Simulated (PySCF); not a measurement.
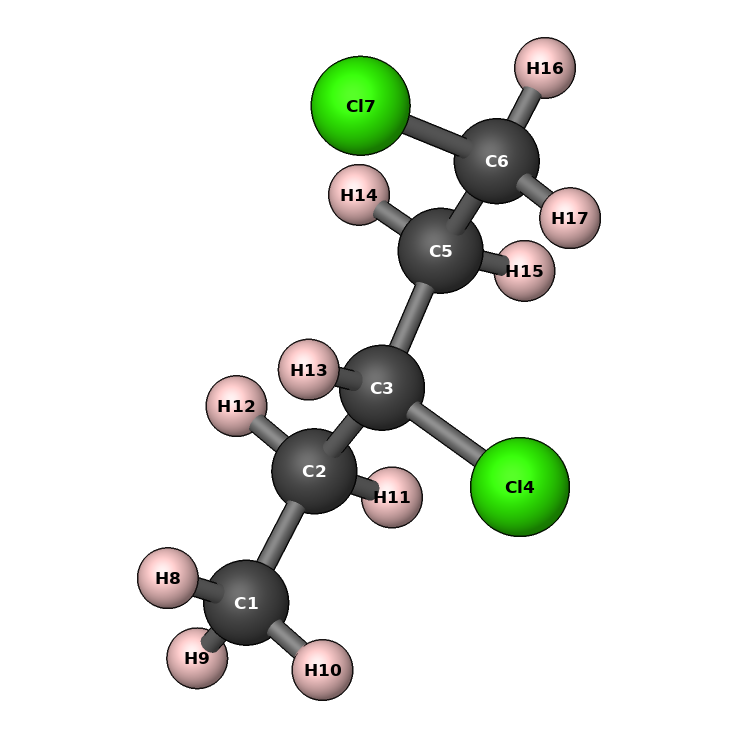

Geometry: an end point of a reaction path computed with GFN2-xTB. Properties computed with GIAO PBE0/pcSseg-1 NMR shielding, non-relativistic, gas phase (PySCF 2.14.0). Principal shieldings σ11 ≤ σ22 ≤ σ33, span Ω = σ33 − σ11, skew κ = 3(σiso − σ22)/Ω.

Give the shielding tensors of the C atoms.

```tsv
atom	σ11	σ22	σ33	σiso	Ω	κ
C1	159.6	169.9	187.6	172.3	28.0	0.26
C2	135.9	143.6	171.5	150.4	35.6	0.57
C3	84.8	126.1	149.5	120.1	64.7	−0.28
C5	132.3	134.3	151.8	139.5	19.5	0.80
C6	108.7	137.2	169.6	138.5	61.0	0.06
```

Shieldings and span in ppm.

Timing: the PBE0/pcSseg-1 NMR shielding run behind this (17 atoms in its input) took 22 s of wall time on one thread of Arm Neoverse V1, with a peak memory of 0.77 GiB. The host was shared with other jobs, which can slow a run.
